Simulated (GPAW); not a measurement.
Two runs on CaCl2 (1T monolayer).

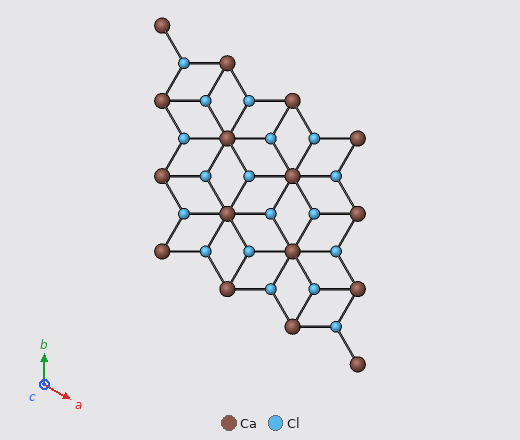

The structure (calcium brown, chlorine blue). 3×3×1 cells are drawn. Some periodic images of atoms are drawn too.

The cell holds 3 atoms: 1 Ca and 2 Cl. Cell: a = 4.131 Å, b = 4.131 Å, c = 14.200 Å, α = 90.0°, β = 90.0°, γ = 120.0°. Vacuum lies along c.

```xyz
3
Lattice="4.1313 0.0000 0.0000 -2.0656 3.5778 0.0000 0.0000 0.0000 14.2000" Properties=species:S:1:pos:R:3
Ca    0.0000    0.0000    7.1000
Cl    0.0000    2.3852    8.4976
Cl    2.0656    1.1926    5.7024
```

The structure was relaxed with PBE. The runs that relaxed it are not among those shown.

The first (GPAW, one-shot HSE06 on PBE, PAW, 6×6×1 mesh, static) moved the gap on the mesh from 5.81 eV to 7.47 eV.

Q: What gap does the second give (GPAW, one-shot PBE0 on PBE, PAW, 6×6×1 mesh, static)?

8.25 eV, that is +0.78 eV from the first. A hybrid holds a fixed share of exchange, and no screening is computed.

Wall times in the study that this comes from, which may hold more runs than are used here (GPAW, CaCl2, 3 atoms, cutoff 450 eV), all on 8 MPI ranks of Arm Neoverse V2, shared host:

| run | level | k-mesh | wall time |
| --- | --- | --- | --- |
| SCF | PBE | 9×9×1 | 8.3 s |
| hybrid levels | HSE06 on PBE | 6×6×1 | 3.4 s |
| hybrid levels | PBE0 on PBE | 6×6×1 | 3.5 s |

Each time is that of one step. Some steps read the files of earlier runs, which need not all be listed here.

[Paths, hosts, dates, memory and timing lines, banners, echoed tables and standing remarks are left out of the program output.]

[Logs are printed without paths, hosts, clocks, repeated set-up lines and the standing remarks that a program may print on its own settings, such as how far it seeks lower states.]

[Runs of the session that timed out or met a known fault of the program may be left out.]

[Hosts, paths, dates, database ids (printed as entryN), source tags and the programs' standing remarks are cut or masked in the printed files.]
